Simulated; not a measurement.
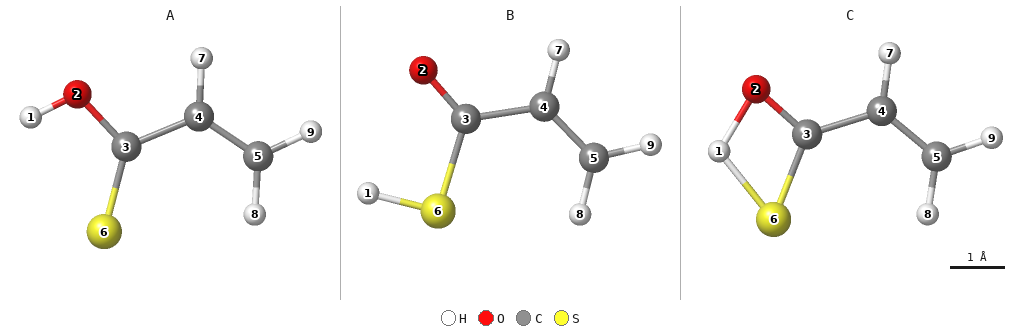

Three geometries of C3H4OS: a saddle point and the two minima that it joins, in shuffled order. The picture is a ball-and-stick view, seen face on. Sticks join atoms that are closer than about 1.2 times the sum of their covalent radii (a little more with hydrogen).

Stationary points at PBE0-D4/def2-TZVP, single-point energies with CCSD(T)/CBS, r2SCAN-D4, PBE-QIDH, B3LYP-D4 (def2-TZVPP where no basis is named). The energies are electronic, without zero-point or thermal terms, and both ends are the minima reached downhill from the saddle, with any fragments still in contact. CCSD(T)/CBS stands for a frozen-core estimate: MP2 correlation extrapolated from def2-TZVPP and def2-QZVPP, CCSD(T) minus MP2 from the smaller set.

Which frame is the transition state, what reaction does it lead through, and what barrier is to be expected?

Answer. Frame C is the saddle point. From A over the saddle to B, a bond forms: H1–S6 (2.53 → 1.63 → 1.34 Å). A bond breaks: H1–O2 (0.97 → 1.35 → 2.51 Å). The saddle has one imaginary mode, 1708i cm⁻¹. With CCSD(T)/CBS the barrier is 1.27 eV from A and 1.30 eV from B, and B lies 0.02 eV below A.

```tsv
level	barrier from A (eV)	barrier from B (eV)	B less A (eV)
CCSD(T)/CBS	1.27	1.30	−0.02
r2SCAN-D4	1.14	1.20	−0.06
PBE-QIDH	1.26	1.28	−0.02
B3LYP-D4	1.25	1.32	−0.07
```

Against CCSD(T)/CBS, PBE-QIDH comes closest on the barrier from A (−0.01 eV) and r2SCAN-D4 misses most (−0.14 eV).

Cost: 12 of the runs behind this (inputs of 9 atoms) needed 1.9 to 99 s of wall time each (median 3.9 s), on 4 threads of Arm Neoverse V1. For example: B3LYP-D4/def2-TZVPP (3 runs), 1.9 to 2 s each; r2SCAN-D4/def2-TZVPP (3 runs), 3.1 to 3.4 s each; PBE0-D4/def2-TZVP vibrational analysis (3 runs), 94 to 99 s each. Each time covers all that its run computed. The hosts were shared, and the program was a development build.
